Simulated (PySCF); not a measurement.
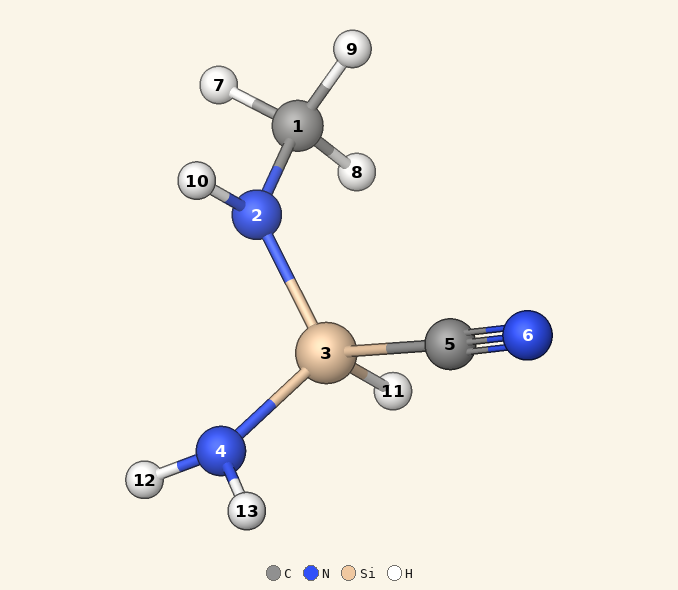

The atoms are numbered. The geometry was computed by an optimisation with PBE0-D3(BJ)/def2-SVP. No frequency run is at hand to confirm it as a minimum.

How are the neighbours of atom 5 arranged?

C5 has 2 neighbours (Si3 at 1.88, N6 at 1.16 Å); the arrangement is linear.

Describe the coordination of atom 1.

C1 has 4 neighbours (N2 at 1.44, H7 at 1.10, H8 at 1.10, H9 at 1.11 Å); the arrangement is tetrahedral.

What is the geometry at Si3?

Si3 has 4 neighbours (N2 at 1.71, N4 at 1.71, C5 at 1.88, H11 at 1.49 Å); the arrangement is tetrahedral.

What is the dihedral angle C1–N2–Si3–C5?

88° in size, that is about perpendicular.

Cost: the PBE0-D3(BJ)/def2-SVP geometry optimisation behind this (13 atoms in its input) took 90 s of wall time on one thread of Arm Neoverse V1, with a peak memory of 0.5 GiB. The host was shared, so the time is rough.
